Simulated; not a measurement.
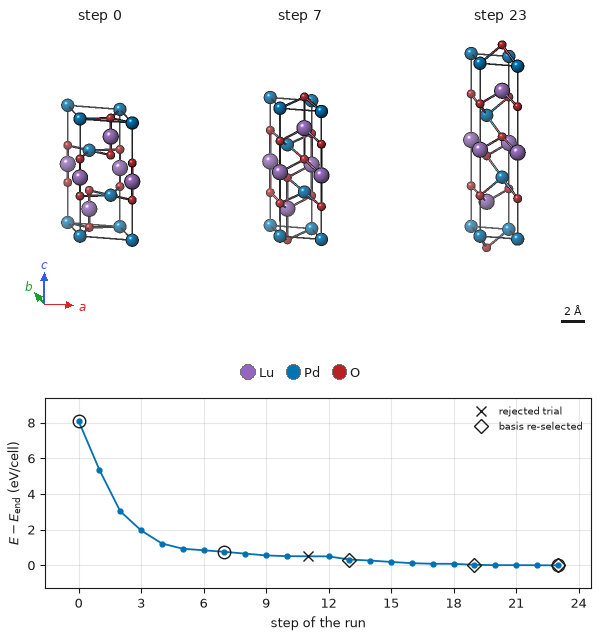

Frames of a relaxation of a crystal of LuPdO$_{2}$ (a generated structure, set up in R-3m) (coarse preliminary run), marked on the history of the run. The picture is a ball-and-stick view of the conventional cell (3 times the calculation's cell), seen slightly off an axis. Lengths and directions refer to the drawn axes.

Level of theory: DFT PBE, scalar-relativistic, plane waves, PAW.

Input file:
```yaml
crystal:
  lattice:
    - [2.38599485, 1.37755477, 3.53503807]
    - [-2.38599485, 1.37755477, 3.53503807]
    - [0.0, -2.75510953, 3.53503807]
  atoms:
    - { symbol: Lu, position: [0.5, 0.5, 0.5] }
    - { symbol: Pd, position: [0.0, 0.0, 0.0] }
    - { symbol: O, position: [0.34187804, 0.34187804, 0.34187804] }
    - { symbol: O, position: [0.65812196, 0.65812196, 0.65812196] }
basis:
  ecutwfc: 420
kpoints:
  mp_grid: { grid: [6, 6, 6] }
hamiltonian:
  xc: pbe
scf:
  occupations: { method: gaussian, width: 0.1 }
  lower_state_search: "off"
output:
  forces: true
  stress: true
  eigenvalues: true
relax:
  adjacent_minimum: "off"
  f_tol: 0.04
  max_steps: 70
  cell: { stress_tol: 0.4 }
```

Run as
```bash
dft run input.yaml --threads 1 --pin off --max-ram 2560MiB --backend cpu --events-out ev --progress --plain --runs-dir out
```

Q: Describe the path.

A: The largest moves relative to the cell, 1.68 Å, are those of O3 and O4. O3 goes along −c. Lu and Pd stay in place. The drawn cell changes as follows: a = b 4.772 → 3.441 Å (−27.9 %), c 10.605 → 15.635 Å (+47.4 %); the volume changes by −23.4 %. Some distances before and after: Lu1–O3 1.677 → 4.156 Å, Lu1–Lu1 4.772 → 3.441 Å, Lu1–O3 (another image) 3.323 → 2.250 Å, Pd2–O3 2.757 → 2.520 Å. New bonds form, among them: Lu1–O3 (another periodic image) (3.32 → 2.25 Å), Lu1–O4 (another periodic image) (3.32 → 2.25 Å). Bonds break, among them: Lu1–O3 (1.68 → 4.16 Å), Lu1–O4 (1.68 → 4.16 Å). The space group stays R-3m (No. 166). The energy falls by 8.108 eV per cell of the calculation in 19 accepted moves (23 points after the start). The largest force component goes from 10 to 0.014 eV/Å. The pressure goes from 22.01 to 0.11 GPa. The line search rejected the trial step at point 11 of the run. At 3 points the geometry stayed and the basis and grid were re-selected for the new cell (energy shift of 0.176 eV per cell of the calculation at most each time). The run took 93 s on 1 thread of Intel(R) Xeon(R) 6975P-C (Granite Rapids), with other jobs on the host, peak memory 0.51 GiB. From step 0 to 7: O atoms move most (0.99 Å), volume −31.4 %, energy −7.348 eV per cell of the calculation. From step 7 to 23: O atoms move most (0.35 Å), volume +11.7 %, energy −0.760 eV per cell of the calculation.

| step | E − E(0), meV/atom | largest force component, eV/Å | pressure, GPa | volume, Å³/atom | note |
| --- | --- | --- | --- | --- | --- |
| 0 | 0.00 | 10.3735 | 22.01 | 17.429 |  |
| 1 | -686.99 | 7.4978 | 12.02 | 16.330 |  |
| 2 | -1268.34 | 2.6680 | -6.00 | 15.691 |  |
| 3 | -1536.53 | 1.9192 | -5.33 | 13.864 |  |
| 4 | -1720.58 | 1.1577 | 2.88 | 12.130 |  |
| 5 | -1793.72 | 0.1735 | 0.31 | 11.973 |  |
| 6 | -1815.67 | 0.2233 | 1.71 | 11.940 |  |
| 7 | -1837.12 | 0.3192 | 2.93 | 11.957 |  |
| 8 | -1863.04 | 0.3446 | 3.70 | 12.008 |  |
| 9 | -1887.62 | 0.2920 | 3.84 | 12.077 |  |
| 10 | -1898.38 | 0.0098 | -2.64 | 12.565 |  |
| 11 | -1894.60 | 0.2437 | 3.65 | 12.170 | rejected |
| 12 | -1901.32 | 0.0007 | -0.01 | 12.379 |  |
| 13 | -1945.44 | 0.0032 | 3.26 | 12.379 | same geometry, new basis |
| 14 | -1959.90 | 0.1370 | 2.76 | 12.466 |  |
| 15 | -1978.91 | 0.0010 | 2.29 | 12.621 |  |
| 16 | -1996.55 | 0.0218 | 1.38 | 12.813 |  |
| 17 | -2004.86 | 0.0642 | 0.73 | 12.987 |  |
| 18 | -2005.19 | 0.0125 | -0.11 | 13.063 |  |
| 19 | -2020.24 | 0.0061 | 1.34 | 13.063 | same geometry, new basis |
| 20 | -2024.51 | 0.1240 | 2.40 | 13.138 |  |
| 21 | -2024.19 | 0.0200 | -1.26 | 13.504 |  |
| 22 | -2025.41 | 0.0141 | 0.03 | 13.358 |  |
| 23 | -2027.12 | 0.0139 | 0.11 | 13.358 | same geometry, new basis |
